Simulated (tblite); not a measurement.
**C$_{4}$H$_{11}$NOSi: geometry relaxation (part 1 of 2)**

C$_{4}$H$_{11}$NOSi, computed with GFN2-xTB geometry optimisation, gas phase (tblite 0.8.0).

It belongs to a series of runs on one base structure; here: H on Si replaced by CH3.

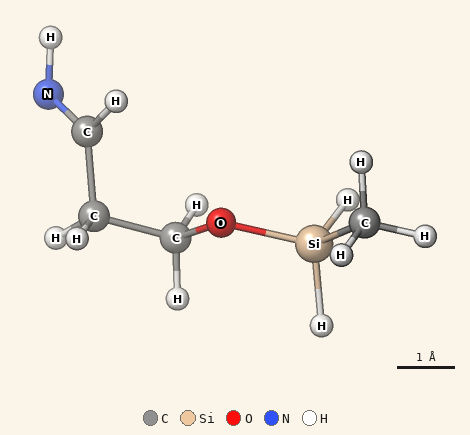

*The starting structure (ball-and-stick view, seen at a tilt).*

### The input
```
{"job": {"kind": "relax", "xc": "GFN2-xTB", "basis": "xTB"}, "charge": 0, "multiplicity": 1}
C     -2.990600     0.970600    -0.877300
Si    -1.955800    -0.298800    -0.063100
O     -0.311400    -0.088100    -0.328000
C      0.593200    -1.016400     0.226500
C      2.005800    -0.645100    -0.175200
C      2.422300     0.596500     0.547800
N      3.361500     0.567800     1.437900
H     -4.054800     0.807700    -0.669800
H     -2.855700     0.956100    -1.960600
H     -2.754200     1.977200    -0.517400
H     -2.325700    -1.656500    -0.538400
H     -2.177200    -0.276600     1.413700
H      0.500700    -1.026200     1.339600
H      0.377500    -2.029900    -0.148800
H      2.050000    -0.419100    -1.253000
H      2.700200    -1.453800     0.065200
H      1.905200     1.541700     0.312300
H      3.500200     1.499400     1.830400
```

The first line tells a small driver script what to run in tblite; the rest is the geometry in Å.

Hardware: 1 CPU thread, shared host.

Run as:
```bash
OMP_NUM_THREADS=1 python <driver script> task.json out
```

### What the program printed
```
step      E/eV     max force
  0    -622.86979    2.491
  1    -622.97727    2.592
  2    -623.02935    0.487
  3    -623.04331    0.305
  4    -623.06215    0.250
  5    -623.06803    0.201
  6    -623.07633    0.142
  7    -623.07926    0.109
  8    -623.08141    0.119
  9    -623.08276    0.092
 10    -623.08456    0.097
 11    -623.08689    0.130
 12    -623.08981    0.156
 13    -623.09256    0.133
 14    -623.09476    0.090
 15    -623.09666    0.102
 16    -623.09889    0.129
 17    -623.10162    0.133
 18    -623.10438    0.122
 19    -623.10669    0.134
 20    -623.10884    0.146
 21    -623.11129    0.145
 22    -623.11426    0.147
 23    -623.11732    0.131
 24    -623.11971    0.119
 25    -623.12144    0.104
 26    -623.12317    0.096
 27    -623.12523    0.110
 28    -623.12718    0.106
 29    -623.12846    0.077
 30    -623.12917    0.064
 31    -623.12977    0.065
 32    -623.13056    0.081
 33    -623.13156    0.084
 34    -623.13274    0.107
 35    -623.13392    0.096
 36    -623.13484    0.066
 37    -623.13543    0.052
 38    -623.13591    0.056
 39    -623.13649    0.071
 40    -623.13720    0.077
 41    -623.13790    0.070
 42    -623.13842    0.057
 43    -623.13879    0.053
 44    -623.13910    0.056
 45    -623.13941    0.059
 46    -623.13974    0.054
 47    -623.14002    0.036
 48    -623.14024    0.038
 49    -623.14040    0.034
 50    -623.14053    0.029
 51    -623.14065    0.029
 52    -623.14080    0.029
 53    -623.14097    0.037
 54    -623.14115    0.042
 55    -623.14132    0.039
 56    -623.14149    0.028
 57    -623.14162    0.026
 58    -623.14173    0.026
 59    -623.14183    0.026
 60    -623.14198    0.034
 61    -623.14225    0.054
 62    -623.14266    0.065
 63    -623.14311    0.055
 64    -623.14346    0.047
 65    -623.14366    0.082
 66    -623.14392    0.044
 67    -623.14433    0.045
 68    -623.14472    0.043
 69    -623.14497    0.033
 70    -623.14513    0.032
 71    -623.14533    0.032
 72    -623.14552    0.029
 73    -623.14563    0.019
 74    -623.14569    0.018
 75    -623.14574    0.019
 76    -623.14580    0.018
 77    -623.14585    0.020
 78    -623.14591    0.016
 79    -623.14597    0.020
 80    -623.14603    0.020
 81    -623.14608    0.018
 82    -623.14611    0.020
 83    -623.14615    0.015
 84    -623.14618    0.015
 85    -623.14619    0.007
```

### Trajectory as extended XYZ (Å, eV, eV/Å), 27 of the 86 frames kept, from step=0 to step=85
```
18
Properties=species:S:1:pos:R:3:forces:R:3 step=0 energy=-622.86979
C    -2.9906    0.9706   -0.8773   -0.6920   1.2300  -0.6810
Si   -1.9558   -0.2988   -0.0631    1.4810  -1.2790   0.9790
O    -0.3114   -0.0881   -0.3280   -1.1610  -0.4140   0.3490
C     0.5932   -1.0164    0.2265   -0.3620  -0.0240   0.1520
C     2.0058   -0.6451   -0.1752    0.5880   0.6320  -0.1210
C     2.4223    0.5965    0.5478    1.7510   0.1100   1.5930
N     3.3615    0.5678    1.4379   -1.8250   0.2500  -1.6770
H    -4.0548    0.8077   -0.6698    0.4120  -0.0570  -0.0680
H    -2.8557    0.9561   -1.9606   -0.1000   0.1280   0.1640
H    -2.7542    1.9772   -0.5174   -0.0540  -0.1850  -0.1930
H    -2.3257   -1.6565   -0.5384    0.0830   0.2090   0.0430
H    -2.1772   -0.2766    1.4137    0.0650   0.0050  -0.3300
H     0.5007   -1.0262    1.3396    0.0230  -0.0270  -0.6210
H     0.3775   -2.0299   -0.1488   -0.1140   0.1820   0.1230
H     2.0500   -0.4191   -1.2530   -0.1380  -0.2270   0.2410
H     2.7002   -1.4538    0.0652   -0.0960   0.0930   0.0120
H     1.9052    1.5417    0.3123   -0.1070  -0.4550  -0.1580
H     3.5002    1.4994    1.8304    0.2450  -0.1710   0.1920
18
Properties=species:S:1:pos:R:3:forces:R:3 step=3 energy=-623.04331
C    -2.9953    0.9883   -0.8869    0.2150  -0.0670   0.0460
Si   -1.9333   -0.3250   -0.0409   -0.2160  -0.0650   0.0820
O    -0.3382   -0.1042   -0.3155   -0.1400  -0.1660   0.1170
C     0.5895   -1.0125    0.2250    0.0710   0.0430  -0.0810
C     2.0182   -0.6276   -0.1732   -0.0170   0.0800   0.0040
C     2.4355    0.6037    0.5570    0.2110   0.0770   0.1260
N     3.3451    0.5767    1.4243   -0.1420   0.0180  -0.1610
H    -4.0450    0.8052   -0.6716    0.1490  -0.0500  -0.0190
H    -2.8592    0.9623   -1.9612   -0.0440   0.1200  -0.0500
H    -2.7550    1.9793   -0.5229    0.0050   0.1050  -0.0890
H    -2.3229   -1.6523   -0.5372    0.0180  -0.0420   0.0060
H    -2.1750   -0.2772    1.4064    0.0100  -0.0290   0.0600
H     0.5010   -1.0272    1.3216    0.0140  -0.0150  -0.1490
H     0.3736   -2.0239   -0.1449   -0.0190   0.0780   0.0300
H     2.0458   -0.4254   -1.2470   -0.0450  -0.0600   0.0270
H     2.6966   -1.4499    0.0654   -0.0540   0.1030   0.0300
H     1.8996    1.5252    0.3051   -0.2190  -0.0970  -0.1890
H     3.5102    1.4907    1.8382    0.2040  -0.0320   0.2090
18
Properties=species:S:1:pos:R:3:forces:R:3 step=7 energy=-623.07926
C    -2.9706    0.9926   -0.8899    0.0180  -0.0100  -0.0030
Si   -1.9572   -0.3415   -0.0248    0.0460  -0.0040   0.0240
O    -0.3652   -0.1231   -0.3024    0.0270   0.0300  -0.0180
C     0.5907   -1.0076    0.2174   -0.0510   0.0010   0.0300
C     2.0173   -0.6144   -0.1744   -0.0230   0.0210   0.0000
C     2.4397    0.6203    0.5531   -0.0930   0.0320  -0.0310
N     3.3460    0.5866    1.4194   -0.0480   0.0210  -0.0840
H    -4.0146    0.7962   -0.6739   -0.0470   0.0120   0.0160
H    -2.8614    0.9822   -1.9671    0.0890  -0.0040  -0.0630
H    -2.7503    1.9932   -0.5388    0.0740   0.0380   0.0160
H    -2.3251   -1.6676   -0.5364   -0.0640  -0.0500   0.0340
H    -2.1781   -0.2843    1.4262   -0.0590  -0.0460   0.0270
H     0.5064   -1.0302    1.3080    0.0170  -0.0080   0.0890
H     0.3752   -2.0178   -0.1459    0.0470  -0.0430  -0.0550
H     2.0400   -0.4320   -1.2492    0.0210   0.0300  -0.0390
H     2.6900   -1.4343    0.0735    0.0160   0.0000   0.0290
H     1.8616    1.5113    0.2729    0.0180   0.0350   0.0350
H     3.5467    1.4767    1.8737    0.0110  -0.0550  -0.0060
18
Properties=species:S:1:pos:R:3:forces:R:3 step=10 energy=-623.08456
C    -2.9652    0.9947   -0.8925    0.0320  -0.0160   0.0100
Si   -1.9579   -0.3452   -0.0204   -0.0320  -0.0140  -0.0020
O    -0.3663   -0.1221   -0.3021   -0.0160  -0.0660   0.0690
C     0.5866   -1.0089    0.2205    0.0670  -0.0130  -0.0180
C     2.0131   -0.6118   -0.1764   -0.0090   0.0170  -0.0010
C     2.4295    0.6265    0.5488    0.0050   0.0160  -0.0060
N     3.3413    0.5890    1.4083   -0.0090  -0.0480  -0.0180
H    -4.0113    0.7976   -0.6734    0.0410   0.0580  -0.0410
H    -2.8491    0.9848   -1.9723    0.0460  -0.0160   0.0530
H    -2.7394    1.9969   -0.5406    0.0360  -0.0520  -0.0070
H    -2.3344   -1.6764   -0.5304   -0.0200   0.0520   0.0650
H    -2.1872   -0.2924    1.4341   -0.0290  -0.0380  -0.0580
H     0.5096   -1.0321    1.3162   -0.0090  -0.0210  -0.0780
H     0.3822   -2.0210   -0.1528    0.0000   0.0440   0.0280
H     2.0415   -0.4292   -1.2536   -0.0150  -0.0110   0.0420
H     2.6898   -1.4292    0.0788   -0.0250   0.0610  -0.0040
H     1.8543    1.5177    0.2710   -0.0310   0.0630   0.0230
H     3.5542    1.4675    1.8785   -0.0320  -0.0150  -0.0590
18
Properties=species:S:1:pos:R:3:forces:R:3 step=13 energy=-623.09256
C    -2.9475    0.9939   -0.8941    0.0180   0.0340  -0.0010
Si   -1.9633   -0.3549   -0.0113   -0.0540   0.0080  -0.0200
O    -0.3730   -0.1338   -0.2877   -0.0750   0.0180  -0.0030
C     0.5898   -1.0126    0.2222   -0.0420  -0.0130  -0.0210
C     2.0044   -0.6004   -0.1794    0.0120   0.0290  -0.0300
C     2.4097    0.6424    0.5384    0.0690   0.0120   0.0210
N     3.3307    0.5852    1.3848    0.0750  -0.0180   0.1060
H    -3.9991    0.8126   -0.6814    0.0880   0.0600  -0.0800
H    -2.8161    0.9855   -1.9733    0.0050  -0.0470   0.0840
H    -2.7106    1.9949   -0.5438    0.0290  -0.0660   0.0130
H    -2.3564   -1.6825   -0.5060   -0.0130  -0.0120   0.0000
H    -2.2105   -0.3154    1.4361   -0.0190   0.0010   0.0280
H     0.5140   -1.0408    1.3163    0.0190  -0.0510  -0.0290
H     0.3947   -2.0203   -0.1602   -0.0300  -0.0510   0.0300
H     2.0408   -0.4262   -1.2549   -0.0550  -0.0140  -0.0540
H     2.6859   -1.4083    0.0878    0.0350   0.0430  -0.0080
H     1.8369    1.5401    0.2743   -0.0310   0.0060   0.0190
H     3.5609    1.4469    1.8740   -0.0310   0.0600  -0.0550
18
Properties=species:S:1:pos:R:3:forces:R:3 step=16 energy=-623.09889
C    -2.9300    0.9951   -0.8939    0.0200  -0.0110   0.0110
Si   -1.9751   -0.3625   -0.0047   -0.0040  -0.0550   0.0720
O    -0.3864   -0.1418   -0.2768    0.0110  -0.0070  -0.0260
C     0.5875   -1.0161    0.2194   -0.0240   0.0010  -0.0060
C     1.9985   -0.5882   -0.1851   -0.0240  -0.0150  -0.0120
C     2.4048    0.6547    0.5346   -0.0100  -0.0440   0.0120
N     3.3292    0.5812    1.3782   -0.0340   0.0870  -0.0270
H    -3.9825    0.8324   -0.6981   -0.0840   0.0220  -0.0160
H    -2.7895    0.9791   -1.9668    0.0510  -0.0250  -0.0880
H    -2.6834    1.9882   -0.5426    0.0720   0.0790   0.0500
H    -2.3749   -1.6887   -0.4885   -0.0240  -0.0560  -0.0460
H    -2.2305   -0.3318    1.4406   -0.0190   0.0250   0.0520
H     0.5195   -1.0545    1.3122    0.0100  -0.0220   0.0300
H     0.3991   -2.0260   -0.1615   -0.0250  -0.0190  -0.0160
H     2.0321   -0.4257   -1.2628   -0.0390   0.0210  -0.0290
H     2.6878   -1.3862    0.0921    0.0250   0.0110  -0.0470
H     1.8231    1.5548    0.2814    0.0830  -0.0810   0.0560
H     3.5619    1.4425    1.8640    0.0160   0.0910   0.0290
18
Properties=species:S:1:pos:R:3:forces:R:3 step=20 energy=-623.10884
C    -2.9003    0.9980   -0.8935   -0.0110  -0.0100  -0.0090
Si   -1.9973   -0.3864    0.0187   -0.0220   0.0080  -0.0230
O    -0.4087   -0.1601   -0.2625   -0.0210  -0.0780   0.0510
C     0.5810   -1.0259    0.2163    0.0340  -0.0380   0.0360
C     1.9845   -0.5741   -0.1975    0.0190  -0.0200   0.0380
C     2.3931    0.6637    0.5313   -0.0140   0.0080   0.0230
N     3.3262    0.5946    1.3658    0.0520   0.0190  -0.0060
H    -3.9676    0.8747   -0.7318    0.0480   0.0390   0.0050
H    -2.7307    0.9629   -1.9666    0.0450   0.0430   0.0700
H    -2.6216    1.9852   -0.5325    0.0000  -0.0810  -0.0620
H    -2.4109   -1.7109   -0.4704    0.0110   0.0160  -0.0170
H    -2.2683   -0.3524    1.4624    0.0110   0.0220   0.0150
H     0.5300   -1.0817    1.3104   -0.0190   0.0260   0.0070
H     0.4000   -2.0376   -0.1684    0.0050   0.0310  -0.0390
H     2.0069   -0.4173   -1.2787   -0.0170   0.0640   0.0770
H     2.6961   -1.3503    0.0832   -0.0190  -0.1030  -0.1020
H     1.8158    1.5661    0.3049   -0.0640   0.0380  -0.0520
H     3.5631    1.4578    1.8505   -0.0380   0.0190  -0.0110
18
Properties=species:S:1:pos:R:3:forces:R:3 step=23 energy=-623.11732
C    -2.8769    0.9957   -0.8937    0.0330  -0.0100   0.0110
Si   -2.0190   -0.4077    0.0381    0.0010   0.0310  -0.0200
O    -0.4287   -0.1917   -0.2411   -0.0250   0.0890  -0.0020
C     0.5820   -1.0402    0.2208   -0.0850   0.0040   0.0180
C     1.9757   -0.5678   -0.1985    0.0150   0.0440   0.0210
C     2.3799    0.6709    0.5338    0.0550   0.0520   0.0040
N     3.3297    0.6148    1.3505    0.0240  -0.0380   0.0510
H    -3.9520    0.9154   -0.7564    0.0820   0.0020  -0.0140
H    -2.6730    0.9589   -1.9602   -0.0120  -0.0090   0.0320
H    -2.5694    1.9736   -0.5346   -0.0030  -0.0290   0.0050
H    -2.4377   -1.7274   -0.4622    0.0020   0.0350   0.0140
H    -2.2960   -0.3624    1.4838    0.0150   0.0050  -0.0570
H     0.5345   -1.0987    1.3125    0.0090  -0.0530   0.0760
H     0.4017   -2.0410   -0.1828    0.0700  -0.1100   0.0120
H     1.9821   -0.3954   -1.2754   -0.0190   0.0780  -0.0090
H     2.6986   -1.3438    0.0522   -0.0200  -0.0680  -0.0380
H     1.8011    1.5755    0.3143   -0.1100  -0.0300  -0.0480
H     3.5585    1.4775    1.8408   -0.0330   0.0080  -0.0570
18
Properties=species:S:1:pos:R:3:forces:R:3 step=26 energy=-623.12317
C    -2.8538    0.9935   -0.8926    0.0330   0.0290  -0.0120
Si   -2.0355   -0.4207    0.0505    0.0520   0.0030  -0.0060
O    -0.4447   -0.2063   -0.2238    0.0700   0.0060   0.0220
C     0.5757   -1.0510    0.2259    0.0420   0.0040   0.0100
C     1.9681   -0.5589   -0.1985   -0.0530  -0.0240  -0.0220
C     2.3751    0.6798    0.5353   -0.0510  -0.0620  -0.0200
N     3.3327    0.6261    1.3437   -0.0670   0.0390  -0.0240
H    -3.9308    0.9481   -0.7785   -0.0040  -0.0370   0.0090
H    -2.6286    0.9523   -1.9524   -0.0080  -0.0280  -0.0580
H    -2.5269    1.9621   -0.5331    0.0260   0.0570   0.0530
H    -2.4594   -1.7356   -0.4527   -0.0080   0.0110   0.0070
H    -2.3170   -0.3704    1.4927    0.0000   0.0020  -0.0220
H     0.5388   -1.1203    1.3201   -0.0090  -0.0510  -0.0220
H     0.4117   -2.0545   -0.1896    0.0460   0.0300   0.0670
H     1.9596   -0.3691   -1.2738   -0.0280   0.0530   0.0130
H     2.6964   -1.3422    0.0243   -0.0650   0.0380  -0.0090
H     1.7785    1.5782    0.3188   -0.0070  -0.0950   0.0070
H     3.5513    1.4952    1.8254    0.0290   0.0250   0.0050
18
Properties=species:S:1:pos:R:3:forces:R:3 step=29 energy=-623.12846
C    -2.8297    0.9963   -0.8939    0.0070   0.0280  -0.0190
Si   -2.0399   -0.4288    0.0579    0.0260   0.0260  -0.0270
O    -0.4481   -0.2155   -0.2060    0.0320  -0.0580   0.0160
C     0.5743   -1.0599    0.2334    0.0560  -0.0230   0.0070
C     1.9560   -0.5542   -0.2005    0.0120  -0.0160  -0.0210
C     2.3641    0.6796    0.5352   -0.0530  -0.0230   0.0510
N     3.3273    0.6406    1.3365   -0.0010   0.0040  -0.0180
H    -3.9098    0.9680   -0.7941    0.0300  -0.0300   0.0210
H    -2.5944    0.9442   -1.9526   -0.0020   0.0210   0.0020
H    -2.4897    1.9593   -0.5254    0.0000   0.0040  -0.0150
H    -2.4772   -1.7391   -0.4445    0.0100   0.0070  -0.0030
H    -2.3326   -0.3754    1.4955   -0.0030   0.0030   0.0180
H     0.5412   -1.1463    1.3268    0.0120   0.0060  -0.0210
H     0.4287   -2.0645   -0.1856   -0.0500   0.0350   0.0150
H     1.9355   -0.3360   -1.2700   -0.0580  -0.0200  -0.0150
H     2.6843   -1.3408   -0.0028    0.0250   0.0170   0.0050
H     1.7531    1.5653    0.3200   -0.0290   0.0130   0.0140
H     3.5479    1.5135    1.8117   -0.0130   0.0060  -0.0120
18
Properties=species:S:1:pos:R:3:forces:R:3 step=33 energy=-623.13156
C    -2.8077    1.0013   -0.8970    0.0260  -0.0300   0.0180
Si   -2.0410   -0.4320    0.0624   -0.0010  -0.0160   0.0350
O    -0.4478   -0.2332   -0.1913   -0.0100   0.0560  -0.0210
C     0.5805   -1.0719    0.2391   -0.0600  -0.0180   0.0050
C     1.9501   -0.5511   -0.2054   -0.0180  -0.0060   0.0230
C     2.3453    0.6803    0.5418    0.0330   0.0290  -0.0720
N     3.3230    0.6504    1.3260   -0.0220   0.0050  -0.0090
H    -3.8875    0.9784   -0.8020   -0.0020  -0.0030   0.0140
H    -2.5664    0.9447   -1.9534    0.0020   0.0270  -0.0170
H    -2.4600    1.9595   -0.5250   -0.0070   0.0240  -0.0170
H    -2.4897   -1.7407   -0.4370    0.0170   0.0240  -0.0100
H    -2.3473   -0.3810    1.5006    0.0130   0.0150  -0.0340
H     0.5496   -1.1633    1.3301    0.0400   0.0020   0.0480
H     0.4278   -2.0703   -0.1835   -0.0010  -0.0790  -0.0160
H     1.9052   -0.3217   -1.2727    0.0000  -0.0300   0.0250
H     2.6877   -1.3311   -0.0190    0.0470   0.0210  -0.0290
H     1.7273    1.5630    0.3290   -0.0320  -0.0190   0.0550
H     3.5420    1.5250    1.7989   -0.0240  -0.0010   0.0030
18
Properties=species:S:1:pos:R:3:forces:R:3 step=36 energy=-623.13484
C    -2.7838    1.0049   -0.8989   -0.0130   0.0100  -0.0030
Si   -2.0367   -0.4321    0.0669    0.0060  -0.0110  -0.0040
O    -0.4431   -0.2424   -0.1802    0.0120  -0.0050   0.0350
C     0.5811   -1.0885    0.2472    0.0150  -0.0040   0.0030
C     1.9431   -0.5525   -0.2077   -0.0240  -0.0240  -0.0010
C     2.3295    0.6812    0.5418    0.0000  -0.0150  -0.0520
N     3.3158    0.6604    1.3155   -0.0030   0.0240  -0.0410
H    -3.8631    0.9820   -0.8034   -0.0330   0.0210   0.0000
H    -2.5443    0.9513   -1.9562    0.0120   0.0020   0.0000
H    -2.4369    1.9640   -0.5280   -0.0010   0.0110  -0.0040
H    -2.4947   -1.7348   -0.4343    0.0110  -0.0090  -0.0250
H    -2.3559   -0.3802    1.4989    0.0090   0.0230   0.0210
H     0.5647   -1.1794    1.3406   -0.0160  -0.0070  -0.0260
H     0.4233   -2.0875   -0.1796    0.0330   0.0130   0.0350
H     1.8706   -0.3134   -1.2719    0.0480  -0.0370   0.0270
H     2.7001   -1.3199   -0.0411   -0.0120   0.0360  -0.0320
H     1.6930    1.5550    0.3476   -0.0200  -0.0250   0.0340
H     3.5285    1.5384    1.7846   -0.0210  -0.0050   0.0330
18
Properties=species:S:1:pos:R:3:forces:R:3 step=39 energy=-623.13649
C    -2.7760    1.0073   -0.8998   -0.0210   0.0130   0.0030
Si   -2.0345   -0.4329    0.0687   -0.0190   0.0230  -0.0090
O    -0.4399   -0.2471   -0.1711   -0.0090  -0.0080   0.0130
C     0.5827   -1.0962    0.2519    0.0200   0.0140   0.0050
C     1.9390   -0.5558   -0.2082    0.0430   0.0260  -0.0260
C     2.3232    0.6801    0.5372   -0.0150   0.0090   0.0540
N     3.3136    0.6689    1.3056    0.0310  -0.0080  -0.0240
H    -3.8565    0.9861   -0.8034    0.0060   0.0250  -0.0180
H    -2.5342    0.9555   -1.9574   -0.0070  -0.0140   0.0210
H    -2.4283    1.9674   -0.5305   -0.0050  -0.0100   0.0080
H    -2.4939   -1.7331   -0.4385    0.0110  -0.0040  -0.0120
H    -2.3568   -0.3750    1.5008    0.0060   0.0100   0.0030
H     0.5691   -1.1870    1.3440   -0.0110  -0.0130   0.0170
H     0.4254   -2.0948   -0.1740    0.0170  -0.0030   0.0170
H     1.8611   -0.3137   -1.2687    0.0140  -0.0170  -0.0670
H     2.7049   -1.3146   -0.0568    0.0130  -0.0270   0.0220
H     1.6737    1.5464    0.3590   -0.0430  -0.0050  -0.0010
H     3.5187    1.5448    1.7829   -0.0310  -0.0110  -0.0050
18
Properties=species:S:1:pos:R:3:forces:R:3 step=42 energy=-623.13842
C    -2.7642    1.0131   -0.9003    0.0110  -0.0140   0.0150
Si   -2.0356   -0.4324    0.0717   -0.0060  -0.0090   0.0230
O    -0.4382   -0.2569   -0.1542   -0.0120   0.0000  -0.0290
C     0.5887   -1.1058    0.2585   -0.0100   0.0060   0.0020
C     1.9375   -0.5553   -0.2151    0.0130  -0.0020  -0.0100
C     2.3093    0.6806    0.5366   -0.0070  -0.0010  -0.0040
N     3.3140    0.6799    1.2863   -0.0100   0.0090   0.0000
H    -3.8446    1.0001   -0.8099   -0.0130   0.0220  -0.0170
H    -2.5155    0.9571   -1.9554   -0.0120  -0.0100  -0.0040
H    -2.4107    1.9704   -0.5312   -0.0010   0.0060   0.0180
H    -2.4946   -1.7317   -0.4428    0.0090   0.0240   0.0070
H    -2.3615   -0.3691    1.5042   -0.0040  -0.0020  -0.0250
H     0.5757   -1.2026    1.3500    0.0420   0.0220   0.0310
H     0.4317   -2.1059   -0.1629    0.0080  -0.0030  -0.0330
H     1.8478   -0.3174   -1.2764    0.0020   0.0130  -0.0270
H     2.7142   -1.3049   -0.0741    0.0070  -0.0370   0.0420
H     1.6377    1.5352    0.3795   -0.0270  -0.0280   0.0150
H     3.4997    1.5520    1.7773    0.0080   0.0060  -0.0040
```

Timing: the GFN2-xTB geometry optimisation behind this (18 atoms in its input) took 0.72 s of wall time on one thread of Intel Xeon Platinum 8488C, with a peak memory of 0.18 GiB. The machine was shared with other jobs, which can slow a run.
